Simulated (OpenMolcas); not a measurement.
# [CuBr2F2]2− (SMILES [F][Cu-2]([F])([Br])[Br]): a chain of runs

We compute a series of 9 runs (ROHF/ANO-RCC-MB, CASSCF(9,5)/ANO-RCC-VDZP, CASPT2(9,5)/ANO-RCC-VDZP, PC-NEVPT2(9,5)/ANO-RCC-VDZP, MC-PDFT[tOPBE](9,5)/ANO-RCC-VDZP, SC-NEVPT2(9,5)/ANO-RCC-VDZP, CASPT2[IPEA 0](9,5)/ANO-RCC-VDZP) of [CuBr2F2]2−. 

The results are computed with OpenMolcas 26.06.

1 further run of the same task is left out (it didn't finish).

### Step 1. The system as given

[CuBr2F2]2−: 5 atoms, total charge -2, spin state doublet. As SMILES, `[F][Cu-2]([F])([Br])[Br]`. The shape comes from GFN2-xTB, which is rough for such elements, and wasn't checked as a minimum.

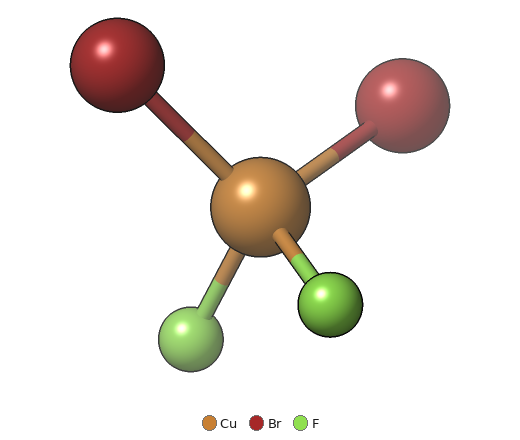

The structure, seen from a chosen angle (copper orange, bromine red, fluorine green).

### Step 2. The energy at ROHF/ANO-RCC-MB (DKH2) (run 1)

step1.input

```
* Br2CuF2 Hartree-Fock
&GATEWAY
COORD
5
angstrom
Cu      -0.026140      -0.016570      -0.008160
Br       1.939960      -0.932570       0.958710
Br       0.408130       2.243890      -0.588840
F       -1.537600      -0.222930       1.071990
F       -0.784330      -1.071810      -1.433700
BASIS=ANO-RCC-MB
GROUP=NoSym
&SEWARD
&SCF
UHF
CHARGE=-2
SPIN=2
PRORBITALS=1 1
&RASSCF
FILEORB=$Project.UnaOrb
SPIN=2
NACTEL=1 0 0
INACTIVE=59
RAS2=1
OUTORBITALS=Canonical
ORBLISTING=Nothing
```

On the command line:

```console
export MOLCAS_MEM=1860
pymolcas step1.input > step1.log
```

Standard output, shortened:

```text
--- Start Module: gateway ---
[...]
--- Stop Module: gateway /rc=_RC_ALL_IS_WELL_ ---
[...]
      Basis functions           64
[...]
--- Start Module: scf ---
[...]
       Convergence after  23 Iterations
[...]
::    Total SCF energy                              -7060.8650693202
[...]
      Total spin, S                                     0.5010715101
[...]
--- Stop Module: scf /rc=_RC_ALL_IS_WELL_ ---
[...]
--- Start Module: rasscf ---
[...]
      Number of active orbitals                  1
[...]
      Spin quantum number                      0.5
[...]
      Active orbitals                            1
[...]
      Number of CSFs                             1
[...]
      Number of root(s) required                 1
[...]
      Convergence after  7 iterations
[...]
      printout of CI-coefficients larger than  0.05 for root  1
      energy=   -7060.864693
      conf/sym  1     Coeff  Weight
             1  u   1.00000 1.00000
      Natural orbitals and occupation numbers for root  1
      sym 1:   1.000000
      ************************************************************************************************************************
      *                                                    Final results                                                     *
[...]
::    RASSCF root number  1 Total energy:  -7060.86469282
[...]
      Total electronic charge=  119.000000
      Total            charge=   -2.000000
[...]
      Dipole Moment (debye):
      Origin of the operator (angstrom)=    0.5393    0.3008    0.0843
                   X=  4.0100E+00               Y=  2.2623E+00               Z=  6.7666E-01           Total=  4.6536E+00
      Center of Charge (angstrom)
[...]
--- Stop Module: rasscf /rc=_RC_ALL_IS_WELL_ ---
[...]
```

Wall time 26 s (1 thread of Intel Xeon at 2.60GHz (Ice Lake), shared host); peak memory 0.41 GiB.

### Step 3. The vertical excitations at CASSCF(9,5)/ANO-RCC-VDZP (DKH2, RICD fitting, 5 states averaged) (run 2)

step2.input

```
&gateway
  coord
  5
  angstrom
  Cu      -0.026140      -0.016570      -0.008160
  Br       1.939960      -0.932570       0.958710
  Br       0.408130       2.243890      -0.588840
  F       -1.537600      -0.222930       1.071990
  F       -0.784330      -1.071810      -1.433700
  basis=ANO-RCC-MB
  group=NoSym

&seward

&rasscf
  fileorb=$CurrDir/step1.RasOrb
  alter=4
  1 44 56
  1 45 57
  1 46 58
  1 47 59
  spin=2
  nactel=9 0 0
  inactive=55
  ras2=5
  ciroot=5 5 1
  orblisting=Nothing
>>> COPY $Project.RunFile RUNFIL1
>>> COPY $Project.RasOrb INPORB

&gateway
  coord
  5
  angstrom
  Cu      -0.026140      -0.016570      -0.008160
  Br       1.939960      -0.932570       0.958710
  Br       0.408130       2.243890      -0.588840
  F       -1.537600      -0.222930       1.071990
  F       -0.784330      -1.071810      -1.433700
  basis=ANO-RCC-VDZP
  group=NoSym
  ricd

&seward
>>> COPY $Project.RunFile RUNFIL2

&expbas

&rasscf
  fileorb=$Project.ExpOrb
  spin=2
  nactel=9 0 0
  inactive=55
  ras2=5
  ciroot=5 5 1
  orblisting=Nothing
```

On the command line:

```console
export MOLCAS_MEM=1860
pymolcas step2.input > step2.log
```

Standard output:

```text
--- Start Module: gateway ---

                                              &GATEWAY

                       available to each process: 1.9 GB of memory, 1 thread

++    Symmetry information:
      ---------------------

                    Character Table for C1

                             E
                    a        1  x, y, xy, Rz, z, xz, Ry, yz, Rx, I
--

++    Basis set information:
      ----------------------

      Basis set label: CU.ANO-RCC...4S3P1D.

      Electronic valence basis set:
      ------------------
      Associated Effective Charge  29.000000 au
      Associated Actual Charge     29.000000 au
      Nuclear Model: Point charge

      Shell  nPrim  nBasis  Cartesian Spherical Contaminant
         s      21       4        X
         p      15       3        X
         d      10       1                 X

      Basis set label: BR.ANO-RCC...4S3P1D.

      Electronic valence basis set:
      ------------------
      Associated Effective Charge  35.000000 au
      Associated Actual Charge     35.000000 au
      Nuclear Model: Point charge

      Shell  nPrim  nBasis  Cartesian Spherical Contaminant
         s      20       4        X
         p      17       3        X
         d      11       1                 X

      Basis set label: F.ANO-RCC...2S1P.

      Electronic valence basis set:
      ------------------
      Associated Effective Charge   9.000000 au
      Associated Actual Charge      9.000000 au
      Nuclear Model: Point charge

      Shell  nPrim  nBasis  Cartesian Spherical Contaminant
         s      14       2        X
         p       9       1        X
--

++    Molecular structure info:
      -------------------------

                    ************************************************
                    **** Cartesian Coordinates / bohr, angstrom ****
                    ************************************************

     Center  Label                x              y              z                     x              y              z
        1      CU1             -0.049397      -0.031313      -0.015420             -0.026140      -0.016570      -0.008160
        2      BR2              3.665993      -1.762302       1.811699              1.939960      -0.932570       0.958710
        3      BR3              0.771254       4.240338      -1.112746              0.408130       2.243890      -0.588840
        4      F4              -2.905643      -0.421277       2.025768             -1.537600      -0.222930       1.071990
        5      F5              -1.482169      -2.025427      -2.709300             -0.784330      -1.071810      -1.433700

                    ***************************************
                    *    InterNuclear Distances / bohr    *
                    ***************************************

               1 CU1           2 BR2           3 BR3           4 F4            5 F5
    1 CU1      0.000000
    2 BR2      4.487629        0.000000
    3 BR3      4.486044        7.277608        0.000000
    4 F4       3.532231        6.710482        6.715690        0.000000
    5 F5       3.645040        6.856548        6.847387        5.198119        0.000000

                    *******************************************
                    *    InterNuclear Distances / angstrom    *
                    *******************************************

               1 CU1           2 BR2           3 BR3           4 F4            5 F5
    1 CU1      0.000000
    2 BR2      2.374751        0.000000
    3 BR3      2.373912        3.851144        0.000000
    4 F4       1.869176        3.551034        3.553790        0.000000
    5 F5       1.928872        3.628329        3.623481        2.750726        0.000000
--

            Nuclear Potential Energy            967.62782061 au

--- Stop Module: gateway /rc=_RC_ALL_IS_WELL_ ---

--- Start Module: seward ---

                                              &SEWARD

                       available to each process: 1.9 GB of memory, 1 thread

               SEWARD will generate:
                  Multipole Moment integrals up to order  2
                  Kinetic Energy integrals
                  Nuclear Attraction integrals (point charge)
                  One-Electron Hamiltonian integrals
                  Velocity integrals
                  Relativistic Douglas-Kroll-Hess integrals:
                    - Parametrization         : EXP
                    - DKH order of Hamiltonian: 2
                    - DKH order of Properties : 0
                         - multipole moment operators
                         - electric potential operators
                         - contact operators
                  Orbital angular momentum around (  1.0191   0.5685   0.1592 )
                  Velocity quadrupole around (  1.0191   0.5685   0.1592 )
                  Atomic mean-field integrals
                  Two-Electron Repulsion integrals

                   Integrals are discarded if absolute value <: 1.00E-14
                   Integral cutoff threshold is set to       <: 1.00E-16

            Nuclear Potential Energy            967.62782061 au

      Basis set specifications :
      Symmetry species         a
      Basis functions           64

--- Stop Module: seward /rc=_RC_ALL_IS_WELL_ ---
--- Module seward spent 19 seconds ---

--- Start Module: rasscf ---

                                              &RASSCF

                       available to each process: 1.9 GB of memory, 1 thread

      Header of the ONEINT file:
      --------------------------

      OrdInt status: non-squared

[... 50 lines left out ...]
      weights                                0.200 0.200 0.200 0.200 0.200
[... 44 lines left out ...]
      Convergence after 14 iterations
[... 10 lines left out ...]
      printout of CI-coefficients larger than  0.05 for root  1
[... 1 line left out ...]
      conf/sym  11111     Coeff  Weight
[... 5 lines left out ...]
      energy=   -7060.846009
[... 7 lines left out ...]
      printout of CI-coefficients larger than  0.05 for root  3
[... 1 line left out ...]
      conf/sym  11111     Coeff  Weight
[... 6 lines left out ...]
      energy=   -7060.836188
[... 7 lines left out ...]
      printout of CI-coefficients larger than  0.05 for root  5
[... 1 line left out ...]
      conf/sym  11111     Coeff  Weight
[... 6 lines left out ...]
      Natural orbitals and occupation numbers for root  2
[... 5 lines left out ...]
      Natural orbitals and occupation numbers for root  4
[... 6 lines left out ...]
      *                                                    Final results                                                     *
[... 6 lines left out ...]
      RASSCF energy for state  5                  -7060.83276972
[... 12 lines left out ...]
::    RASSCF root number  1 Total energy:  -7060.86429333
[... 1 line left out ...]
::    RASSCF root number  3 Total energy:  -7060.84586569
[... 1 line left out ...]
::    RASSCF root number  5 Total energy:  -7060.83276972
[... 29 lines left out ...]
      Dipole Moment (debye):
[... 134 lines left out ...]
      Dipole Moment (debye):
[... 134 lines left out ...]
      Dipole Moment (debye):
[... 135 lines left out ...]
      Dipole Moment (debye):
[... 134 lines left out ...]
      Dipole Moment (debye):
[... 107 lines left out ...]
      Natural orbitals for root   2 are written to the RASORB.2 file
[... 1 line left out ...]
      Natural orbitals for root   4 are written to the RASORB.4 file
[... 1 line left out ...]
      Spin density orbitals for root   1 are written to the SPDORB.1 file
[... 1 line left out ...]
      Spin density orbitals for root   3 are written to the SPDORB.3 file
[... 1 line left out ...]
      Spin density orbitals for root   5 are written to the SPDORB.5 file
[... 231 lines left out ...]
      weights                                0.200 0.200 0.200 0.200 0.200
[... 38 lines left out ...]
      Convergence after 17 iterations
[... 10 lines left out ...]
      printout of CI-coefficients larger than  0.05 for root  1
[... 1 line left out ...]
      conf/sym  11111     Coeff  Weight
[... 7 lines left out ...]
      energy=   -7061.064394
[... 7 lines left out ...]
      printout of CI-coefficients larger than  0.05 for root  3
[... 1 line left out ...]
      conf/sym  11111     Coeff  Weight
[... 7 lines left out ...]
      energy=   -7061.057225
[... 7 lines left out ...]
      printout of CI-coefficients larger than  0.05 for root  5
[... 1 line left out ...]
      conf/sym  11111     Coeff  Weight
[... 9 lines left out ...]
      Natural orbitals and occupation numbers for root  2
[... 5 lines left out ...]
      Natural orbitals and occupation numbers for root  4
[... 6 lines left out ...]
      *                                                    Final results                                                     *
[... 6 lines left out ...]
      RASSCF energy for state  5                  -7061.05384454
[... 12 lines left out ...]
::    RASSCF root number  1 Total energy:  -7061.07559324
[... 1 line left out ...]
::    RASSCF root number  3 Total energy:  -7061.06292527
[... 1 line left out ...]
::    RASSCF root number  5 Total energy:  -7061.05384454
[... 29 lines left out ...]
      Dipole Moment (debye):
[... 137 lines left out ...]
      Dipole Moment (debye):
[... 137 lines left out ...]
      Dipole Moment (debye):
[... 138 lines left out ...]
      Dipole Moment (debye):
[... 107 lines left out ...]
--

      Von Neumann Entropy (Root   5) =  0.50000

      Mulliken population analysis for root number:  5
      -----------------------------------------------

++    Molecular charges:
      ------------------

      Mulliken charges per centre
      ---------------------------

                CU1     BR2     BR3     F4      F5
      Total   27.7882 35.7635 35.7633  9.8378  9.8472

      N-E      1.2118 -0.7635 -0.7633 -0.8378 -0.8472

      Total electronic charge=  119.000000

      Total            charge=   -2.000000
--

      Expectation values of various properties for root number:  5
      -----------------------------------------------------------

++    Molecular properties:
      ---------------------

      Charge (e):
                      =   -2.0000
      Dipole Moment (debye):
      Origin of the operator (angstrom)=    0.5393    0.3008    0.0843
                   X=  4.9731E+00               Y=  2.8098E+00               Z=  8.4625E-01           Total=  5.7743E+00
      Center of Charge (angstrom)
                     X=   -0.38285805               Y=   -0.21727973               Z=   -0.06702673
      Quadrupole Moment (debye*angstrom):
      Origin of the operator (angstrom)=    0.5393    0.3008    0.0843
                  XX= -9.4773E+01              XY= -2.9546E+00              XZ= -4.1592E+00              YY= -9.3032E+01
                  YZ=  2.4945E+00              ZZ= -8.3697E+01
      In traceless form (debye*angstrom)
                  XX= -6.4081E+00              XY= -4.4319E+00              XZ= -6.2388E+00              YY= -3.7969E+00
                  YZ=  3.7417E+00              ZZ=  1.0205E+01
--

      Mulliken spin population analysis for root number:  5
      ---------------------------------------------------

++    Molecular charges:
      ------------------

      Mulliken spin population per centre
      ---------------------------

                CU1     BR2     BR3     F4      F5
      Total    0.9892  0.0026  0.0026  0.0030  0.0025

      Total electronic spin=    1.000000
--

      LoProp population analysis for root number:  5
      -----------------------------------------------

++    LoProp analysis:
      ----------------

++    Static properties:
      ------------------

      LoProp Charges per center

                   CU1      BR2      BR3      F4       F5
      Nuclear     29.0000  35.0000  35.0000   9.0000   9.0000
      Electronic -27.4834 -35.8498 -35.8497  -9.9075  -9.9097

      Total        1.5166  -0.8498  -0.8497  -0.9075  -0.9097
--

      Natural Bond Order analysis for root number:  5

++    Natural Bond Order analysis
      ---------------------------
      Based on LoProp computed density
      -------------------------------------------------------------------------------------
      Atom A       Atom B       Bond Order
      -------------------------------------------------------------------------------------
      NBO located      0.991 non-bonded electrons on atom CU1
      NBO located      1.003 non-bonded electrons on atom CU1
      NBO located      0.996 non-bonded electrons on atom CU1
      NBO located      0.997 non-bonded electrons on atom CU1
      NBO located      0.997 non-bonded electrons on atom CU1
      NBO located      1.000 non-bonded electrons on atom CU1
      NBO located      1.000 non-bonded electrons on atom CU1
      NBO located      1.000 non-bonded electrons on atom CU1
      NBO located      1.000 non-bonded electrons on atom CU1
      NBO located      1.000 non-bonded electrons on atom CU1
      NBO located      1.018 non-bonded electrons on atom BR2
      NBO located      1.014 non-bonded electrons on atom BR2
      NBO located      1.005 non-bonded electrons on atom BR2
      NBO located      1.000 non-bonded electrons on atom BR2
      NBO located      1.000 non-bonded electrons on atom BR2
      NBO located      1.000 non-bonded electrons on atom BR2
      NBO located      1.000 non-bonded electrons on atom BR2
      NBO located      1.000 non-bonded electrons on atom BR2
      NBO located      1.000 non-bonded electrons on atom BR2
      NBO located      1.000 non-bonded electrons on atom BR2
      NBO located      1.000 non-bonded electrons on atom BR2
      NBO located      1.000 non-bonded electrons on atom BR2
      NBO located      1.000 non-bonded electrons on atom BR2
      NBO located      1.000 non-bonded electrons on atom BR2
      NBO located      1.000 non-bonded electrons on atom BR2
      NBO located      1.000 non-bonded electrons on atom BR2
      NBO located      1.010 non-bonded electrons on atom BR3
      NBO located      1.005 non-bonded electrons on atom BR3
      NBO located      1.002 non-bonded electrons on atom BR3
      NBO located      1.000 non-bonded electrons on atom BR3
      NBO located      1.000 non-bonded electrons on atom BR3
      NBO located      1.000 non-bonded electrons on atom BR3
      NBO located      1.000 non-bonded electrons on atom BR3
      NBO located      1.000 non-bonded electrons on atom BR3
      NBO located      1.000 non-bonded electrons on atom BR3
      NBO located      1.000 non-bonded electrons on atom BR3
      NBO located      1.000 non-bonded electrons on atom BR3
      NBO located      1.000 non-bonded electrons on atom BR3
      NBO located      1.000 non-bonded electrons on atom BR3
      NBO located      1.000 non-bonded electrons on atom BR3
      NBO located      1.000 non-bonded electrons on atom BR3
      NBO located      1.000 non-bonded electrons on atom BR3
      NBO located      0.929 non-bonded electrons on atom F4
      NBO located      1.000 non-bonded electrons on atom F4
      NBO located      1.007 non-bonded electrons on atom F4
      NBO located      1.017 non-bonded electrons on atom F4
      NBO located      0.927 non-bonded electrons on atom F5
      NBO located      1.000 non-bonded electrons on atom F5
      NBO located      1.018 non-bonded electrons on atom F5
      The remaining   10.775 electrons are to be considered as diffuse
--

--

      Average orbitals are written to the RASORB file
      Natural orbitals for root   1 are written to the RASORB.1 file
      Natural orbitals for root   2 are written to the RASORB.2 file
      Natural orbitals for root   3 are written to the RASORB.3 file
      Natural orbitals for root   4 are written to the RASORB.4 file
      Natural orbitals for root   5 are written to the RASORB.5 file
      Spin density orbitals for root   1 are written to the SPDORB.1 file
      Spin density orbitals for root   2 are written to the SPDORB.2 file
      Spin density orbitals for root   3 are written to the SPDORB.3 file
      Spin density orbitals for root   4 are written to the SPDORB.4 file
      Spin density orbitals for root   5 are written to the SPDORB.5 file

--- Stop Module: rasscf /rc=_RC_ALL_IS_WELL_ ---
           step2.RasOrb.3 step2.RasOrb.5 step2.RasOrb.4 step2.RasOrb.2 step2.RasOrb step2.RasOrb.1 step2.rasscf.h5 step2.SpdOrb.4 step2.SpdOrb.2 step2.SpdOrb.5 step2.SpdOrb.1
           step2.SpdOrb.3 xmldump
--- Module rasscf spent 16 seconds ---

.##################.
.# Happy landing! #.
.##################.

    Timing: Wall=54.93 User=51.57 System=2.89
```

It took 56 s on 1 thread of Intel Xeon at 2.60GHz (Ice Lake), shared host; peak memory 0.41 GiB.

The roots found:

```tsv
excited state	energy (eV)
1	0.305
2	0.345
3	0.500
4	0.592
```

Runs 3 to 8 aren't shown in full; the table further down has their settings and results.

[end of part 1 of 2]
